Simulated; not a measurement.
**Li2ICl (ordered alloy on rocksalt lattice): optics inputs, tried as typed**

Aim: run 4 optics inputs for Li2ICl (ordered alloy on rocksalt lattice) as typed, and read from each log whether it ends well.

Computed with an electronic-structure code (plane waves, PAW; the settings change from run to run, as each input shows, unless a step's input says otherwise).

## Step 1: The system as given

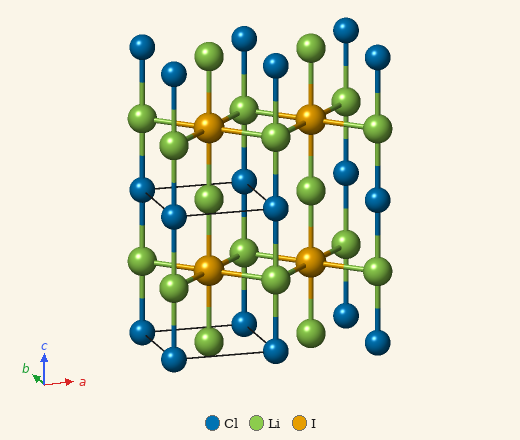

The starting structure, seen slightly off an axis (chlorine blue, lithium green, iodine amber). 2×1×2 cells are drawn. Atoms on the faces are drawn again on the opposite ones.

As a file:

```cif
data_structure
_symmetry_space_group_name_H-M 'P4/mmm'
_symmetry_Int_Tables_number 123
_cell_length_a 4.0195
_cell_length_b 4.0195
_cell_length_c 5.5745
_cell_angle_alpha 90.000
_cell_angle_beta 90.000
_cell_angle_gamma 90.000
_cell_volume 90.06
loop_
_atom_site_label
_atom_site_type_symbol
_atom_site_symmetry_multiplicity
_atom_site_Wyckoff_symbol
_atom_site_fract_x
_atom_site_fract_y
_atom_site_fract_z
_atom_site_occupancy
Cl1 Cl 1 a 0.00000 0.00000 0.00000 1
Li1 Li 1 b 0.00000 0.00000 0.50000 1
I1 I 1 d 0.50000 0.50000 0.50000 1
Li2 Li 1 c 0.50000 0.50000 0.00000 1
```

The cell was relaxed beforehand with r2SCAN; those runs aren't shown. No run includes spin-orbit coupling, which matters for I.

For scale, an earlier run with the standard settings (PBE, 6×6×4, gaussian width 0.1 eV, scissors 0 eV) gave ε∞ 3.93 (xx, yy), 3.82 (zz); tallest peak of ε₂: 8.5 at 7.50 eV.

## Step 2: Input 1

input.yaml

```yaml
crystal:
  lattice:
    - [4.0194867747, 0.0, 0.0]
    - [0.0, 4.0194867747, 0.0]
    - [0.0, 0.0, 5.5745161137]
  atoms:
    - { symbol: Cl, position: [0.0, 0.0, 0.0] }
    - { symbol: Li, position: [0.0, 0.0, 0.5] }
    - { symbol: I, position: [0.5, 0.5, 0.5] }
    - { symbol: Li, position: [0.5, 0.5, 0.0] }
kpoints:
  mp_grid: { grid: [4, 4, 4] }
hamiltonian:
  xc: lda
scf:
  occupations: { method: fixed }
output:
  optics:
    e_range: [2, 30]
    de: 40
    sigma: 0.03
    scissors: 0.3
    scheme: fermi_dirac
    bands: { spectra_wanted_up_to: 30 }
```

Run with:

```
> dft run input.yaml --threads 4 --pin off --max-ram 3686MiB --backend cpu --events-out ev --progress --plain --runs-dir out
```

Standard output:

```text
Warning: RAYON_NUM_THREADS=4 ignored (pool sized by the plan → 4); use --threads N
Engine: dft, aarch64-unknown-linux-gnu
Pseudopotentials: kind: paw
Pseudopotential: Cl, paw, valence charge 7, recommended cutoff 420 eV (normal), Cl.paw
Pseudopotential: Li, paw, valence charge 3, recommended cutoff 420 eV (normal), Li.paw
Pseudopotential: I, paw, valence charge 17, recommended cutoff 420 eV (normal), I.paw
Functional definition: SPW92
  exchange = slater_x
  correlation = pw_c
Crystal: 4 atoms, lattice volume = 90.063 Å³
Basis set: ecut = 420 eV, 1771 PW (Γ)
Bands: 19, of which v1, the nominal top of the filled ones, is band 15 counted from 1 (14 counted from 0)
Symmetry: 16 space group operations
Space group: P4/mmm (ITA 123), of the structure as read, at distance tolerance 4.5e-5 Å
k-points: 18 of 64
Non-local potential: Cl, projectors of the file, l = 0: 2, l = 1: 2, l = 2: 2
Non-local potential: Li, projectors of the file, l = 0: 3, l = 1: 2, l = 2: 1
Non-local potential: I, projectors of the file, l = 0: 2, l = 1: 2, l = 2: 2, l = 3: 2
PAW form: soft (Blöchl's): semilocal exchange-correlation on the pseudo side does not see the compensation charge
PAW frozen core: Cl, regenerated for the run's functional, and the local potential with it (the file was generated under x = pbe(κ = 0.804, μ = 0.2195149727645171), c = pbe(β = 0.06672455060314922))
PAW frozen core: I, regenerated for the run's functional, and the local potential with it (the file was generated under x = pbe(κ = 0.804, μ = 0.2195149727645171), c = pbe(β = 0.06672455060314922))
PAW one-centre angular grid: Cl, 110 points (default); XC on 64 Gauss nodes
PAW one-centre angular grid: Li, 110 points (default); XC on 64 Gauss nodes
PAW one-centre angular grid: I, 590 points (default); XC on 64 Gauss nodes
Initial density: superposition of atomic densities (neutral atoms: chi_scale 0, normalization atom), corrected by the library's trained network
Initial wavefunctions: pseudopotential atomic-orbital guess
Functional: x = slater, c = lda
SCF iter   1: F=—  HF=-8809.057779 eV  |F-HF|=—  |Δ(HF+E_count)|=         —  Δρ=5.60e-3  dr2=2.00e-2  ethr=1.77e-3  ⟨swp⟩=5.2  Hψ=1456  notcnv=0  defer=30
preconditioner: auto → Resta (q_TF=auto, 2.272 Å⁻¹)  ε∞=3.1  [insulator: Δε(μ)=4.399 eV  Ē_g=10.764 eV  n_scr=20 (ndim 8)  ℏωp=15.7 eV  f_vac=0.000  ε∞_Penn≈3.1]
SCF iter   2: F=—  HF=-8809.045814 eV  |F-HF|=—  |Δ(HF+E_count)|=   1.20e-2  Δρ=2.73e-3  dr2=3.94e-3  ethr=6.68e-5  ⟨swp⟩=2.2  Hψ=796  notcnv=0  defer=35
SCF iter   3: F=—  HF=-8809.043735 eV  |F-HF|=—  |Δ(HF+E_count)|=   2.08e-3  Δρ=5.00e-4  dr2=2.22e-4  ethr=1.31e-5  ⟨swp⟩=2.1  Hψ=650  notcnv=0  defer=35
SCF iter   4: F=—  HF=-8809.043715 eV  |F-HF|=—  |Δ(HF+E_count)|=   2.03e-5  Δρ=1.30e-4  dr2=1.39e-5  ethr=7.41e-7  ⟨swp⟩=2.1  Hψ=408  notcnv=0  defer=33
SCF iter   5: F=—  HF=-8809.043707 eV  |F-HF|=—  |Δ(HF+E_count)|=   7.94e-6  Δρ=2.14e-5  dr2=3.16e-7  ethr=4.65e-8  ⟨swp⟩=2.1  Hψ=458  notcnv=0  defer=27
SCF iter   6: F=—  HF=-8809.043712 eV  |F-HF|=—  |Δ(HF+E_count)|=   5.49e-6  Δρ=4.95e-6  dr2=2.12e-8  ethr=1.05e-9  ⟨swp⟩=2.4  Hψ=579  notcnv=0  defer=22
SCF iter   7: F=—  HF=-8809.043712 eV  |F-HF|=—  |Δ(HF+E_count)|=   1.68e-9  Δρ=8.85e-7  dr2=8.84e-10  ethr=7.06e-11  ⟨swp⟩=2.1  Hψ=586  notcnv=0  defer=23
SCF iter   8: F=—  HF=-8809.043712 eV  |F-HF|=—  |Δ(HF+E_count)|=  4.73e-11  Δρ=1.40e-7  dr2=2.96e-11  ethr=2.95e-12  ⟨swp⟩=3.0  Hψ=572  notcnv=0  defer=23
SCF iter   9: F=-8809.043712 eV  HF=-8809.043712 eV  |F-HF|=1.82e-12  |Δ(HF+E_count)|=  7.28e-12  Δρ=2.91e-8  dr2=1.30e-12  ethr=1.00e-12  ⟨swp⟩=5.6  Hψ=1366  notcnv=0
SCF 1 converged in 9 iterations: F = -8809.043712 eV  dr2 = 1.30e-12
NSCF: frozen V_eff on 18 k-points
Optics k sum: 0 of 18 k-points
[...]
SCF converged after 9 iterations
Free energy (F): -8809.043712 eV
Harris-Foulkes:  -8809.043712 eV  (|F-HF|=1.82e-12)
Internal energy: -8809.043712 eV  (E = F + TS)
E sigma→0 (E₀):  -8809.043712 eV
Fermi energy:    2.975220 eV
--- Per-component energies (eV) ---
  E_band       = -588.153916
  E_kinetic    = 393.644356
  E_local      = -2600.676054  (includes V_loc(G=0)·N_el)
  E_nonlocal   = -120.946490
  E_hartree    = 1230.155332
  E_xc         = -254.586717
  E_vxc        = -278.004007  (∫ρ·V_xc dr)
  E_paw        = -5323.115168  (= ΣΔE_a)
  E_vpaw       = -442.482564  (= ΣTr[D̂ρ^β])
  E_aug_tail   = 0.000174  (compensation charges beyond the density's cutoff)
  E_ewald      = -2134.490852
  E_core_change = 0.971707  (= ΣΔE_core)
  E_smearing   = -0.000000  (= −TS)
  E_closure    = -0.000000  (closes the sum)
  Σ components = -8809.043712   (vs F -8809.043712, Δ=0.00e0)
--- Band table (eV; the first three rows and the last of 18) ---
  k-point 0: bands = ["-40.9352", "-40.8826", "-40.3909", "-40.3846", "-40.3828", "-40.3828", "-40.3794", "-10.3319", "-8.5311", "-0.1427", "1.4192", "1.4192", "2.5509", "2.7988", "2.7988", "7.3493", "8.3129", "8.9730", "12.3900"]
  k-point 1: bands = ["-40.9346", "-40.8826", "-40.3915", "-40.3846", "-40.3828", "-40.3828", "-40.3794", "-10.3091", "-8.5853", "0.2083", "1.5286", "1.5286", "2.0606", "2.6416", "2.6416", "8.1369", "8.5811", "9.1973", "11.6908"]
  k-point 2: bands = ["-40.9340", "-40.8826", "-40.3920", "-40.3846", "-40.3828", "-40.3828", "-40.3794", "-10.2850", "-8.6401", "1.0526", "1.1082", "1.6781", "1.6781", "2.4453", "2.4453", "9.0623", "9.5609", "9.7273", "10.2727"]
  k-point 17: bands = ["-40.9336", "-40.8836", "-40.3922", "-40.3830", "-40.3830", "-40.3827", "-40.3773", "-10.0822", "-8.0466", "0.4781", "0.4781", "0.6711", "0.6711", "1.2567", "1.7444", "9.0628", "10.2507", "10.2507", "10.4387"]
```

Wall time 14 s (4 threads of Arm Neoverse V2, shared host); peak memory 0.81 GiB.

**Diagnosis.** The run ended without an error, but left no usable result. The energy step is wider than the whole range. Cure: take a step of about 0.05 eV.

## Step 3: Input 2

input.yaml: that of step 2 with these lines changed.

```diff
@@ -11,3 +11,3 @@
 kpoints:
-  mp_grid: { grid: [4, 4, 4] }
+  mp_grid: { grid: [4, 4, 2] }
 hamiltonian:
@@ -18,7 +18,7 @@
   optics:
-    e_range: [2, 30]
-    de: 40
-    sigma: 0.03
+    e_range: [0, 15]
+    de: 0.05
+    sigma: 0.05
     scissors: 0.3
-    scheme: fermi_dirac
-    bands: { spectra_wanted_up_to: 30 }
+    scheme: gaussian
+    bands: { spectra_wanted_up_to: 15 }
```

Run with:

```
> dft run input.yaml --threads 4 --pin off --max-ram 3686MiB --backend cpu --events-out ev --progress --plain --runs-dir out
```

Standard output:

```text
Warning: RAYON_NUM_THREADS=4 ignored (pool sized by the plan → 4); use --threads N
Engine: dft, aarch64-unknown-linux-gnu
Pseudopotentials: kind: paw
Pseudopotential: Cl, paw, valence charge 7, recommended cutoff 420 eV (normal), Cl.paw
Pseudopotential: Li, paw, valence charge 3, recommended cutoff 420 eV (normal), Li.paw
Pseudopotential: I, paw, valence charge 17, recommended cutoff 420 eV (normal), I.paw
Functional definition: SPW92
  exchange = slater_x
  correlation = pw_c
Crystal: 4 atoms, lattice volume = 90.063 Å³
Basis set: ecut = 420 eV, 1771 PW (Γ)
Bands: 19, of which v1, the nominal top of the filled ones, is band 15 counted from 1 (14 counted from 0)
Symmetry: 16 space group operations
Space group: P4/mmm (ITA 123), of the structure as read, at distance tolerance 4.5e-5 Å
k-points: 12 of 32
Non-local potential: Cl, projectors of the file, l = 0: 2, l = 1: 2, l = 2: 2
Non-local potential: Li, projectors of the file, l = 0: 3, l = 1: 2, l = 2: 1
Non-local potential: I, projectors of the file, l = 0: 2, l = 1: 2, l = 2: 2, l = 3: 2
PAW form: soft (Blöchl's): semilocal exchange-correlation on the pseudo side does not see the compensation charge
PAW frozen core: Cl, regenerated for the run's functional, and the local potential with it (the file was generated under x = pbe(κ = 0.804, μ = 0.2195149727645171), c = pbe(β = 0.06672455060314922))
PAW frozen core: I, regenerated for the run's functional, and the local potential with it (the file was generated under x = pbe(κ = 0.804, μ = 0.2195149727645171), c = pbe(β = 0.06672455060314922))
PAW one-centre angular grid: Cl, 110 points (default); XC on 64 Gauss nodes
PAW one-centre angular grid: Li, 110 points (default); XC on 64 Gauss nodes
PAW one-centre angular grid: I, 590 points (default); XC on 64 Gauss nodes
Initial density: superposition of atomic densities (neutral atoms: chi_scale 0, normalization atom), corrected by the library's trained network
Initial wavefunctions: pseudopotential atomic-orbital guess
Functional: x = slater, c = lda
SCF iter   1: F=—  HF=-8809.053314 eV  |F-HF|=—  |Δ(HF+E_count)|=         —  Δρ=5.57e-3  dr2=1.95e-2  ethr=1.77e-3  ⟨swp⟩=5.2  Hψ=969  notcnv=0  defer=20
preconditioner: auto → Resta (q_TF=auto, 2.272 Å⁻¹)  ε∞=3.1  [insulator: Δε(μ)=4.399 eV  Ē_g=10.776 eV  n_scr=20 (ndim 8)  ℏωp=15.7 eV  f_vac=0.000  ε∞_Penn≈3.1]
SCF iter   2: F=—  HF=-8809.041480 eV  |F-HF|=—  |Δ(HF+E_count)|=   1.18e-2  Δρ=2.72e-3  dr2=3.86e-3  ethr=6.50e-5  ⟨swp⟩=2.2  Hψ=532  notcnv=0  defer=23
SCF iter   3: F=—  HF=-8809.039429 eV  |F-HF|=—  |Δ(HF+E_count)|=   2.05e-3  Δρ=4.98e-4  dr2=2.22e-4  ethr=1.29e-5  ⟨swp⟩=2.1  Hψ=434  notcnv=0  defer=23
SCF iter   4: F=—  HF=-8809.039408 eV  |F-HF|=—  |Δ(HF+E_count)|=   2.05e-5  Δρ=1.32e-4  dr2=1.43e-5  ethr=7.40e-7  ⟨swp⟩=1.9  Hψ=266  notcnv=0  defer=22
SCF iter   5: F=—  HF=-8809.039408 eV  |F-HF|=—  |Δ(HF+E_count)|=   1.80e-7  Δρ=2.17e-5  dr2=3.36e-7  ethr=4.76e-8  ⟨swp⟩=2.2  Hψ=312  notcnv=0  defer=16
SCF iter   6: F=—  HF=-8809.039404 eV  |F-HF|=—  |Δ(HF+E_count)|=   4.28e-6  Δρ=4.91e-6  dr2=2.19e-8  ethr=1.12e-9  ⟨swp⟩=2.3  Hψ=388  notcnv=0  defer=14
SCF iter   7: F=—  HF=-8809.039404 eV  |F-HF|=—  |Δ(HF+E_count)|=   1.69e-9  Δρ=9.53e-7  dr2=1.09e-9  ethr=7.30e-11  ⟨swp⟩=2.0  Hψ=390  notcnv=0  defer=14
SCF iter   8: F=—  HF=-8809.039404 eV  |F-HF|=—  |Δ(HF+E_count)|=  1.27e-10  Δρ=1.65e-7  dr2=3.64e-11  ethr=3.63e-12  ⟨swp⟩=3.0  Hψ=372  notcnv=0  defer=14
SCF iter   9: F=-8809.039404 eV  HF=-8809.039404 eV  |F-HF|=3.64e-12  |Δ(HF+E_count)|=    0.00e0  Δρ=3.01e-8  dr2=1.54e-12  ethr=1.00e-12  ⟨swp⟩=5.4  Hψ=907  notcnv=0
SCF 1 converged in 9 iterations: F = -8809.039404 eV  dr2 = 1.54e-12
NSCF: frozen V_eff on 12 k-points
Optics k sum: 0 of 12 k-points
[...]
output.optics: what the bands over the 43 summed would add to eps1, eps2 and the energy-loss function is held between a lower and an upper bound (8 Lanczos steps). eps1, eps2 and their loss function (loss_summed_bands) are given on every row as the summed bands alone make them. Along an axis, on a row where the two bounds hold the loss function to about 1 % of the greater of itself and 0.5 % of |1/eps|, its cell (loss_completed) is given, with the completed eps1 and eps2 that it is formed of (a cell that is left empty reads nan in the table and null in the record). The two bounds hold it so along every axis on all 301 rows up to 15.000 eV. The run works to bound the rows up to 15.000 eV and no higher ones: a peak of the loss function over that energy may be left empty with no warning. To have the run work for it, set output.optics.bands.spectra_wanted_up_to to a higher energy. perfect_screening_sum, loss_f_sum_n_eff and, beside carriers, perfect_screening_limit are those of loss_summed_bands: over the bounded function the two sums would run over rows that are not all bounded, and lack what the bands left out lay past the top of the energy grid. Bounded is said of the bands left out alone, which are those that the basis at basis.ecutwfc holds: it says nothing of that cutoff, of the k-point mesh, of what the sum inside its cells errs by (eps2_relative_error), of the factors of all_electron_strengths, nor of how far the SCF is converged. The bands left out are taken at the k-points, and what their mean over the points' cells stands off that by is in neither bound: the run's estimate of it, which the test of a row counts in, is 0.12 % of |eps| at the most among the values given; where the mean stood off by over 0.5 % the points' spread read 0.1 to 3 times that
SCF converged after 9 iterations
Free energy (F): -8809.039404 eV
Harris-Foulkes:  -8809.039404 eV  (|F-HF|=3.64e-12)
Internal energy: -8809.039404 eV  (E = F + TS)
E sigma→0 (E₀):  -8809.039404 eV
Fermi energy:    2.975662 eV
--- Per-component energies (eV) ---
  E_band       = -588.119261
  E_kinetic    = 393.662485
  E_local      = -2600.718647  (includes V_loc(G=0)·N_el)
  E_nonlocal   = -120.940824
  E_hartree    = 1230.187386
  E_xc         = -254.590512
  E_vxc        = -278.009140  (∫ρ·V_xc dr)
  E_paw        = -5323.120320  (= ΣΔE_a)
  E_vpaw       = -442.488092  (= ΣTr[D̂ρ^β])
  E_aug_tail   = 0.000174  (compensation charges beyond the density's cutoff)
  E_ewald      = -2134.490852
  E_core_change = 0.971707  (= ΣΔE_core)
  E_smearing   = -0.000000  (= −TS)
  E_closure    = 0.000000  (closes the sum)
  Σ components = -8809.039404   (vs F -8809.039404, Δ=0.00e0)
--- Band table (eV; the first three rows and the last of 12) ---
  k-point 0: bands = ["-40.9355", "-40.8841", "-40.3902", "-40.3834", "-40.3819", "-40.3819", "-40.3782", "-10.3286", "-8.5306", "-0.1416", "1.4214", "1.4214", "2.5524", "2.7999", "2.7999", "7.3498", "8.3129", "8.9733", "12.3903"]
  k-point 1: bands = ["-40.9344", "-40.8841", "-40.3913", "-40.3834", "-40.3819", "-40.3819", "-40.3782", "-10.2816", "-8.6397", "1.0524", "1.1109", "1.6809", "1.6809", "2.4457", "2.4457", "9.0622", "9.5610", "9.7277", "10.2731"]
  k-point 2: bands = ["-40.9354", "-40.8836", "-40.3904", "-40.3835", "-40.3821", "-40.3819", "-40.3777", "-10.2574", "-8.4483", "0.2272", "0.8319", "1.5823", "1.6294", "2.1756", "2.8735", "8.3189", "8.6623", "10.7301", "10.8014"]
  k-point 11: bands = ["-40.9340", "-40.8851", "-40.3914", "-40.3822", "-40.3822", "-40.3815", "-40.3761", "-10.0787", "-8.0463", "0.4784", "0.4784", "0.6734", "0.6734", "1.2596", "1.7440", "9.0632", "10.2514", "10.2514", "10.4393"]
```

Wall time 4.9 s (4 threads of Arm Neoverse V2, shared host); peak memory 0.67 GiB.

From the head of optics.tsv:

```
# eps_inf(xx yy zz) = 3.960494 3.960494 3.858815
# eps_inf_bands = all
# eps_inf_summed_bands(xx yy zz) = 3.919537 3.919537 3.817644
# eps_inf_completed(xx yy zz) = 3.960494 3.960494 3.858815
# eps2_relative_error = 0.0032
# eps_inf_relative_error = 0.0039
# f_sum_n_eff(xx yy zz) = 17.835312 17.835312 17.868500 of n_electrons = 30.000000
# n_bands = 43
# n_bands_set_by = photon_energy
# valid_up_to_ev = 22.207808
# least_direct_gap_ev = 4.378363e0 at k(fractional) = 0.000000 -0.500000 -0.500000, k_point = 5, channel = 0, bands = 14 15 (counted from 0)
```

The dielectric function from optics.tsv (yy equals xx), one row in 13 (narrow peaks fall between the rows):

```tsv
E (eV)	ε₂ xx	ε₂ zz	ε₁ xx	ε₁ zz
4.70	0.00	0.00	6.14	5.69
5.35	0.93	0.69	7.85	7.46
6.00	4.94	4.10	10.60	8.61
6.65	8.09	5.10	5.56	5.55
7.30	8.83	5.95	4.15	5.29
7.95	5.96	7.39	0.75	3.08
8.60	6.08	8.05	-1.31	1.09
9.25	5.16	6.28	-1.40	-3.31
9.90	4.14	4.83	-2.39	-3.83
10.55	2.30	1.57	-2.04	-2.38
11.20	1.97	1.72	-1.31	-1.29
11.85	1.42	1.31	-1.36	-1.09
12.50	0.84	1.24	-0.90	-1.14
13.15	0.76	0.74	-0.47	-0.68
13.80	0.67	0.68	-0.28	-0.37
14.45	0.69	0.60	-0.09	-0.19
```

Tallest peaks of ε₂ (mean of the periodic axes): 8.3 at 7.35 eV, 8.9 at 7.55 eV, 8.3 at 8.35 eV.

[end of part 1 of 2]
